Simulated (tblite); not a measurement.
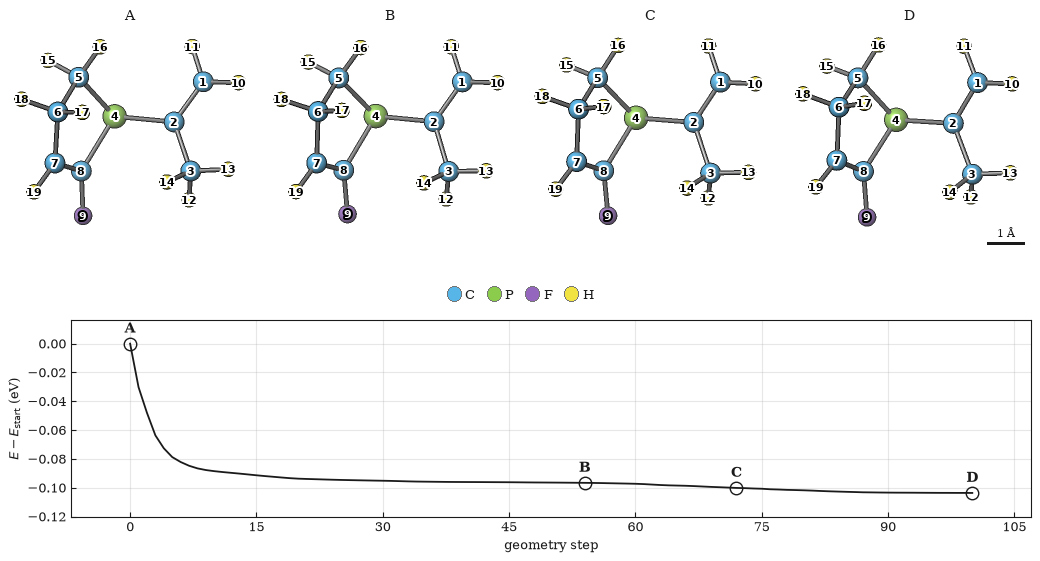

Frames of a relaxation of C$_{7}$H$_{10}$FP, marked on the history of the run. A ball-and-stick model, seen face on.

All numbers below come from tblite 0.8.0, GFN2-xTB geometry optimisation, gas phase. 

What happens along the run?

H11 moves most after the best rigid fit: 0.54 Å. By element the largest moves are H 0.54 Å, C 0.34 Å, F 0.29 Å, P 0.10 Å. Among the contacts that change: C1–C2 1.346 → 1.326 Å, C2–P4 1.865 → 1.847 Å, C2–C3 1.515 → 1.497 Å, C1–H11 1.091 → 1.078 Å. Bond angles that change, for instance: C3–C2–P4 121.1° → 116.1°, P4–C8–F9 124.3° → 120.1°, C2–P4–C8 101.4° → 97.3°. After 100 geometry steps the energy has fallen by 0.104 eV. Cost: 0.65 s on 1 thread of Arm Neoverse V2, with other jobs on the host. From step 0 to 54: F9 moves most (0.13 Å), energy −0.097 eV. From step 54 to 72: H11 moves most (0.25 Å), energy −0.004 eV. From step 72 to 100: H11 moves most (0.23 Å), energy −0.003 eV.

```csv
step,"E − E(0), eV"
0,0.0000
1,-0.0302
2,-0.0480
3,-0.0637
4,-0.0726
5,-0.0787
6,-0.0821
7,-0.0847
8,-0.0866
9,-0.0877
10,-0.0885
15,-0.0913
19,-0.0934
24,-0.0944
29,-0.0950
34,-0.0957
38,-0.0960
43,-0.0961
48,-0.0963
53,-0.0965
57,-0.0969
62,-0.0978
67,-0.0989
72,-0.1001
76,-0.1010
81,-0.1020
86,-0.1030
91,-0.1034
95,-0.1035
100,-0.1036
```
